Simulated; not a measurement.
# Sn on the Mg site in MgS: how the atoms around it move

Sn on the Mg site in MgS, a crystal with space group Fm3̄m: neutral, in a supercell of 64 atoms. The atoms were relaxed with PBEsol.

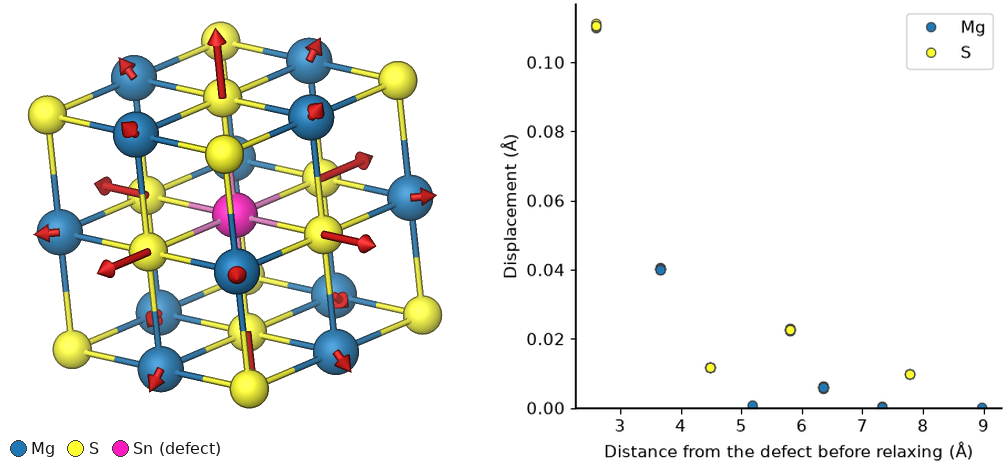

Left: the surroundings of the defect before relaxing, with arrows 14 times as long as the displacements. Right: how far each other atom moves.

The nearest neighbours of the Sn atom are six S. Their distance from it grows from 2.59 to 2.70 Å on average. The largest displacement of another atom is 0.11 Å; beyond 5.2 Å, half the shortest distance between a defect and its periodic image, no atom moves by more than 0.03 Å.

Measured cost: 28 s on 4 threads of Arm Neoverse V2, shared host (relaxation of atoms, PBEsol, Mg31SnS32, 64 atoms, k-mesh 1×1×1, cutoff 420 eV).
